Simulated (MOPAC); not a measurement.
## Frequency calculation of SiH2SOF (part 1 of 2)

- system: SiH2SOF, multiplicity 2, SMILES O[SiH](F)[S]
- method: PM6-DH+, unrestricted, dispersion DH+ (MOPAC 23.2.5)

The geometry was optimised with PM6-DH+.

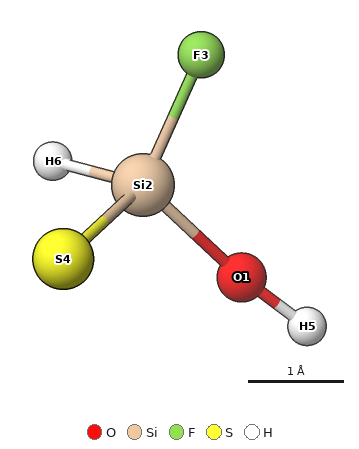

*The input geometry (ball-and-stick view, seen at a tilt; atoms are numbered from 1 in the order of the input).*

Bond lengths as drawn: F–Si 1.55 Å, H–O 0.90 Å, H–Si 1.43 Å, O–Si 1.54 Å and S–Si 2.07 Å.

## Input file (input.mop)
```
THERMO CHARGE=0 FORCE DOUBLET PM6-DH+ THREADS=1 AUX(PRECISION=6)
job FH2OSSi

O     -0.068505 +1     0.365283 +1    -1.184240 +1
Si    -0.129853 +1     0.011082 +1     0.315725 +1
F      0.765394 +1     0.930910 +1     1.192564 +1
S      0.539507 +1    -1.923122 +1     0.646682 +1
H      0.075950 +1     0.611422 +1    -2.042620 +1
H     -1.482460 +1     0.229777 +1     0.722347 +1
```

Command:
```bash
mopac input.mop
```

## What the program printed
```
MOPAC v23.2.5
PM6-DH+ CALCULATION RESULTS

 *  PM6-DH+    - CORRECT DISPERSION AND HYDROGEN BOND TERMS USING PM6-DH+
 *  DOUBLET    - SPIN STATE DEFINED AS A DOUBLET
 *
 *
 *
 *                 CHARGE ON SYSTEM = 0
 *
 *
 *
 *  FORCE      - FORCE CALCULATION SPECIFIED
 *  THREADS=1  - MULTI-THREADING NOT USED
 *  AUX        - OUTPUT AUXILIARY INFORMATION
 *  THERMO     - THERMODYNAMIC QUANTITIES TO BE CALCULATED
THERMO CHARGE=0 FORCE DOUBLET PM6-DH+ THREADS=1 AUX(PRECISION=6)
 job FH2OSSi

   ATOM   CHEMICAL          X               Y               Z
  NUMBER   SYMBOL      (ANGSTROMS)     (ANGSTROMS)     (ANGSTROMS)

     1       O         -0.06850500  *   0.36528300  *  -1.18424000  *
     2      Si         -0.12985300  *   0.01108200  *   0.31572500  *
     3       F          0.76539400  *   0.93091000  *   1.19256400  *
     4       S          0.53950700  *  -1.92312200  *   0.64668200  *
     5       H          0.07595000  *   0.61142200  *  -2.04262000  *
     6       H         -1.48246000  *   0.22977700  *   0.72234700  *

          CARTESIAN COORDINATES

    NO.       ATOM           X           Y           Z

     1         O         -0.0685      0.3653     -1.1842
     2        Si         -0.1299      0.0111      0.3157
     3         F          0.7654      0.9309      1.1926
     4         S          0.5395     -1.9231      0.6467
     5         H          0.0760      0.6114     -2.0426
     6         H         -1.4825      0.2298      0.7223

 "Third-Generation Hydrogen-Bonding Corrections for Semiempirical QM Methods and Force Fields"

           Empirical Formula: H2 O Si F S  =     6 atoms

      MOLECULAR POINT GROUP   :   C1

 DOUBLET STATE CALCULATION

          UHF CALCULATION, NO. OF ALPHA ELECTRONS =   13
                           NO. OF BETA  ELECTRONS =   12

          *********************************************
          *                                           *
          *                 WARNING                   *
          *                                           *
          *********************************************

          Dispersion parameters missing for Silicon

          *********************************************
          *                                           *
          *              END OF WARNING               *
          *                                           *
          *********************************************

          HEAT OF FORMATION =    -162.649322 KCALS/MOLE

          CARTESIAN COORDINATE DERIVATIVES

   NUMBER  ATOM         X            Y            Z

     1       O      0.015993     0.024503     0.012865
     2      Si     -0.030710     0.011519    -0.001212
     3       F      0.015512     0.029863    -0.014878
     4       S      0.015849    -0.011022     0.001555
     5       H     -0.007423    -0.023145     0.004556
     6       H     -0.009220    -0.031722    -0.002890

 DIPOLE           X         Y         Z       TOTAL
 POINT-CHG.    -2.389    -0.945     1.686     3.073
 HYBRID         0.003     0.443    -1.475     1.540
 SUM           -2.386    -0.503     0.211     2.448

          GRADIENT NORM =   0.07442

          TIME FOR SCF CALCULATION =    0.30

          TIME FOR DERIVATIVES     =    0.00

          MOLECULAR WEIGHT =   97.16

          ROTATIONAL CONSTANTS IN CM(-1)

          A =    0.23668542   B =    0.12240125   C =    0.08837126

           PRINCIPAL MOMENTS OF INERTIA IN UNITS OF 10**(-40)*GRAM-CM**2

          A =      118.2699   B =      228.6966   C =      316.7631

          ORIENTATION OF MOLECULE IN FORCE CALCULATION

    NO.       ATOM         X         Y         Z

     1          O      -1.6297    0.0338    0.5478
     2         Si      -0.0873    0.0338    0.5478
     3          F       0.5186    1.4654    0.5478
     4          S       0.6521   -0.9006   -1.1489
     5          H      -2.5267    0.1362    0.4916
     6          H       0.3117   -0.5913    1.7695

    FIRST DERIVATIVES WILL BE USED IN THE CALCULATION OF SECOND DERIVATIVES

          ESTIMATED TIME TO COMPLETE CALCULATION =       10.69 SECONDS

    FOR POINT-GROUP C1   THERE ARE   1 UNIQUE SYMMETRY FUNCTIONS.

 STEP:   1 TIME =     0.02 SECS, INTEGRAL =      0.02 TIME LEFT: 172799.69
 STEP:   2 TIME =     0.02 SECS, INTEGRAL =      0.03 TIME LEFT: 172799.67
 STEP:   3 TIME =     0.11 SECS, INTEGRAL =      0.14 TIME LEFT: 172799.56
 STEP:   4 TIME =     0.05 SECS, INTEGRAL =      0.19 TIME LEFT: 172799.52
 STEP:   5 TIME =     0.02 SECS, INTEGRAL =      0.20 TIME LEFT: 172799.50
 STEP:   6 TIME =     0.02 SECS, INTEGRAL =      0.23 TIME LEFT: 172799.48
 STEP:   7 TIME =     0.02 SECS, INTEGRAL =      0.24 TIME LEFT: 172799.46
 STEP:   8 TIME =     0.02 SECS, INTEGRAL =      0.26 TIME LEFT: 172799.45
 STEP:   9 TIME =     0.10 SECS, INTEGRAL =      0.36 TIME LEFT: 172799.34
 STEP:  10 TIME =     0.06 SECS, INTEGRAL =      0.42 TIME LEFT: 172799.28
 STEP:  11 TIME =     0.04 SECS, INTEGRAL =      0.46 TIME LEFT: 172799.24
 STEP:  12 TIME =     0.02 SECS, INTEGRAL =      0.48 TIME LEFT: 172799.22
 STEP:  13 TIME =     0.02 SECS, INTEGRAL =      0.50 TIME LEFT: 172799.20
 STEP:  14 TIME =     0.02 SECS, INTEGRAL =      0.52 TIME LEFT: 172799.19
 STEP:  15 TIME =     0.02 SECS, INTEGRAL =      0.53 TIME LEFT: 172799.17
 STEP:  16 TIME =     0.04 SECS, INTEGRAL =      0.57 TIME LEFT: 172799.13
 STEP:  17 TIME =     0.05 SECS, INTEGRAL =      0.62 TIME LEFT: 172799.09
 STEP:  18 TIME =     0.02 SECS, INTEGRAL =      0.63 TIME LEFT: 172799.07

(To convert to Hartree/Bohr^2, multiply by (10^(-21) x N x a0^2)/(4.184 x 627.51) =  0.0642)

           FORCE MATRIX IN MILLIDYNES/ANGSTROM

                  O  1      Si  2       F  3       S  4       H  5       H  6
 ------------------------------------------------------------------------------
     O    1   5.710273
    Si    2   3.331353   9.082266
     F    3   0.180224   3.197064   3.194158
     S    4   0.069822   2.702148   0.123075   2.772985
     H    5   2.558697   0.808834   0.025157   0.023824   3.313946
     H    6   0.167206   2.782828   0.215362   0.143281   0.045762   2.775471

          HEAT OF FORMATION =    -162.649322 KCALS/MOLE

          ZERO POINT ENERGY      14.445 KCAL/MOL

           NORMAL COORDINATE ANALYSIS (Total motion = 1 Angstrom)

   Root No.       1         2         3         4         5         6         7         8

                 1 A       2 A       3 A       4 A       5 A       6 A       7 A       8 A

                 149.1     204.3     266.6     508.3     627.5     662.7     674.9     706.4

           1   -0.0891   -0.0322    0.0734    0.0866   -0.0479   -0.0234   -0.0277   -0.0950
           2    0.0951   -0.1398    0.0984    0.0084   -0.0433    0.0048   -0.0452    0.0331
           3    0.1580   -0.0846   -0.0826   -0.0245    0.0090   -0.0761   -0.0098   -0.0043
           4   -0.0841   -0.0246    0.0646    0.0204    0.0145   -0.0051    0.0219    0.0373
           5   -0.0600    0.0211   -0.0940   -0.0150   -0.0461   -0.0199    0.0441   -0.0085
           6   -0.0092    0.0690    0.1101   -0.1189   -0.0143    0.0311   -0.0008   -0.0010
           7    0.0254    0.1489   -0.1154   -0.0356    0.0287    0.0155   -0.0215    0.0007
           8   -0.1088   -0.0480   -0.0273   -0.0731    0.0839    0.0342   -0.0663   -0.0077
           9   -0.1336   -0.1082   -0.0855   -0.0018   -0.0079   -0.0048    0.0098    0.0058
          10    0.1079   -0.0476   -0.0290   -0.0453   -0.0066    0.0051    0.0018   -0.0003
          11    0.0657    0.0846    0.0430    0.0582    0.0069   -0.0042   -0.0009    0.0014
          12    0.0017    0.0485   -0.0024    0.1162    0.0201   -0.0084   -0.0051    0.0089
          13   -0.0823   -0.0358    0.0967    0.0571    0.0153   -0.0590    0.0264   -0.0825
          14    0.1803   -0.2343    0.2238   -0.0240    0.4516   -0.0091    0.4791   -0.2182
          15    0.2246   -0.1959   -0.2258    0.2634   -0.1041    0.7104    0.0746   -0.1494
          16   -0.0712   -0.0599    0.0350    0.1124    0.0085    0.1190    0.1501    0.5451
          17   -0.0563    0.0817   -0.0192   -0.1618   -0.2803   -0.0226    0.2880    0.0295
          18   -0.0115    0.1120    0.1582   -0.2243   -0.1305   -0.0097    0.0838   -0.1472

   Root No.       9        10        11        12

                 9 A      10 A      11 A      12 A

                 803.9     913.7    2183.4    2403.9

           1   -0.0250   -0.1073    0.0013   -0.0476
           2    0.0115    0.0065    0.0001    0.0045
           3    0.0100    0.0040    0.0000   -0.0024
           4    0.0154    0.1044   -0.0103   -0.0064
           5   -0.0800    0.0239    0.0157    0.0007
           6   -0.0506   -0.0094   -0.0289   -0.0005
           7    0.0251   -0.0233   -0.0002    0.0002
           8    0.0511   -0.0297   -0.0004    0.0002
           9    0.0205   -0.0078   -0.0001    0.0000
          10   -0.0117   -0.0055    0.0001   -0.0000
          11    0.0166    0.0033   -0.0002   -0.0001
          12    0.0158    0.0046   -0.0002   -0.0000
          13   -0.0230   -0.0887   -0.0058    0.9338
          14   -0.0626   -0.1356   -0.0002   -0.0875
          15    0.0032    0.1108   -0.0016    0.0470
          16   -0.1110   -0.5034    0.2703   -0.0032
          17    0.6170   -0.1804   -0.4239   -0.0031
          18    0.3575    0.0897    0.8149    0.0043

           MASS-WEIGHTED COORDINATE ANALYSIS (NORMAL COORDINATES)

   Root No.       1         2         3         4         5         6         7         8

                 1 A       2 A       3 A       4 A       5 A       6 A       7 A       8 A

                 149.1     204.3     266.6     508.3     627.5     662.7     674.9     706.4

           1   -0.2424   -0.0963    0.2260    0.2883   -0.2437   -0.1121   -0.1479   -0.4874
           2    0.2587   -0.4181    0.3031    0.0278   -0.2199    0.0232   -0.2414    0.1702
           3    0.4300   -0.2528   -0.2543   -0.0816    0.0460   -0.3642   -0.0526   -0.0218
           4   -0.3033   -0.0975    0.2636    0.0902    0.0978   -0.0323    0.1549    0.2536
           5   -0.2164    0.0836   -0.3838   -0.0662   -0.3107   -0.1262    0.3118   -0.0580
           6   -0.0333    0.2731    0.4492   -0.5246   -0.0966    0.1971   -0.0058   -0.0066
           7    0.0752    0.4852   -0.3872   -0.1293    0.1590    0.0806   -0.1251    0.0041
           8   -0.3227   -0.1565   -0.0915   -0.2654    0.4647    0.1782   -0.3861   -0.0432
           9   -0.3962   -0.3523   -0.2870   -0.0065   -0.0438   -0.0249    0.0568    0.0325
          10    0.4158   -0.2015   -0.1264   -0.2137   -0.0472    0.0345    0.0138   -0.0019
          11    0.2531    0.3578    0.1875    0.2742    0.0496   -0.0286   -0.0065    0.0105
          12    0.0065    0.2053   -0.0106    0.5479    0.1447   -0.0572   -0.0388    0.0643
          13   -0.0563   -0.0269    0.0748    0.0477    0.0195   -0.0708    0.0354   -0.1063
          14    0.1232   -0.1758    0.1730   -0.0201    0.5763   -0.0109    0.6423   -0.2811
          15    0.1535   -0.1470   -0.1745    0.2202   -0.1329    0.8532    0.1000   -0.1925
          16   -0.0486   -0.0449    0.0270    0.0940    0.0108    0.1429    0.2013    0.7023
          17   -0.0385    0.0613   -0.0149   -0.1352   -0.3576   -0.0271    0.3862    0.0380
          18   -0.0079    0.0841    0.1223   -0.1875   -0.1665   -0.0116    0.1123   -0.1897

   Root No.       9        10        11        12

                 9 A      10 A      11 A      12 A

                 803.9     913.7    2183.4    2403.9

           1   -0.1057   -0.4589    0.0054   -0.1979
           2    0.0488    0.0277    0.0002    0.0185
           3    0.0425    0.0173    0.0001   -0.0098
           4    0.0863    0.5913   -0.0557   -0.0353
           5   -0.4489    0.1355    0.0850    0.0037
           6   -0.2840   -0.0534   -0.1565   -0.0025
           7    0.1159   -0.1085   -0.0009    0.0010
           8    0.2359   -0.1382   -0.0018    0.0007
           9    0.0947   -0.0365   -0.0005    0.0001
          10   -0.0700   -0.0331    0.0008   -0.0000
          11    0.0997    0.0201   -0.0012   -0.0003
          12    0.0950    0.0277   -0.0011   -0.0003
          13   -0.0245   -0.0952   -0.0059    0.9738
          14   -0.0665   -0.1455   -0.0002   -0.0912
          15    0.0034    0.1189   -0.0017    0.0491
          16   -0.1179   -0.5402    0.2773   -0.0034
          17    0.6556   -0.1936   -0.4349   -0.0033
          18    0.3798    0.0963    0.8361    0.0045

          DESCRIPTION OF VIBRATIONS

 VIBRATION          1    1A          ATOM PAIR     ENERGY CONTRIBUTION    RADIAL
 FREQUENCY           149.15         O 1 -- Si2         +29.2% (174.6%)      0.8%
 TRANSITION DIPOLE   0.3214         Si2 -- S 4         +23.7% (157.2%)      0.0%
 TRAVEL (Ang.)       0.2935         Si2 -- H 6         +18.8% (140.2%)      0.2%
 REDUCED MASS        5.2471         Si2 -- F 3         +14.9% (124.5%)      0.9%
 EFFECTIVE MASS     41.8632         O 1 -- H 5         +13.4% (118.0%)     25.8%
 FORCE CONSTANT      0.0688

 VIBRATION          2    2A          ATOM PAIR     ENERGY CONTRIBUTION    RADIAL
 FREQUENCY           204.27         O 1 -- Si2         +37.2% (113.1%)      0.0%
 TRANSITION DIPOLE   0.3535         Si2 -- F 3         +30.4% (102.3%)      0.0%
 TRAVEL (Ang.)       0.2462         Si2 -- H 6         +14.2% ( 69.9%)     48.2%
 REDUCED MASS        5.4469         Si2 -- S 4         +11.2% ( 62.2%)     12.2%
 EFFECTIVE MASS     29.2043
 FORCE CONSTANT      0.1339

 VIBRATION          3    3A          ATOM PAIR     ENERGY CONTRIBUTION    RADIAL
 FREQUENCY           266.62         O 1 -- Si2         +30.3% (141.9%)      0.1%
 TRANSITION DIPOLE   0.4641         Si2 -- F 3         +26.4% (132.7%)      0.0%
 TRAVEL (Ang.)       0.1929         Si2 -- S 4         +24.9% (128.8%)      0.1%
 REDUCED MASS        6.7997         Si2 -- H 6         +11.2% ( 86.5%)     85.9%
 EFFECTIVE MASS     43.8558
 FORCE CONSTANT      0.2848

 VIBRATION          4    4A          ATOM PAIR     ENERGY CONTRIBUTION    RADIAL
 FREQUENCY           508.25         Si2 -- S 4         +42.2% ( 96.2%)     95.6%
 TRANSITION DIPOLE   1.0541         O 1 -- Si2         +19.9% ( 66.2%)     16.1%
 TRAVEL (Ang.)       0.1265         Si2 -- F 3         +18.1% ( 63.1%)     20.3%
 REDUCED MASS        8.2910         Si2 -- H 6         +10.5% ( 48.0%)     86.2%
 EFFECTIVE MASS     28.5253
 FORCE CONSTANT      1.2619

 VIBRATION          5    5A          ATOM PAIR     ENERGY CONTRIBUTION    RADIAL
 FREQUENCY           627.48         O 1 -- H 5         +33.9% ( 68.6%)      3.5%
 TRANSITION DIPOLE   0.5586         Si2 -- F 3         +28.7% ( 63.1%)     89.6%
 TRAVEL (Ang.)       0.2404         Si2 -- H 6         +14.4% ( 44.7%)     27.5%
 REDUCED MASS        1.8600         O 1 -- Si2         +13.9% ( 44.0%)     80.3%
 EFFECTIVE MASS     11.9603
 FORCE CONSTANT      0.4315
```

Run time: the MOPAC run behind this (6 atoms in its input) took 1 s (wall time) on one thread of AMD EPYC 7R43 (Zen 3). The host was shared, so the time is rough.
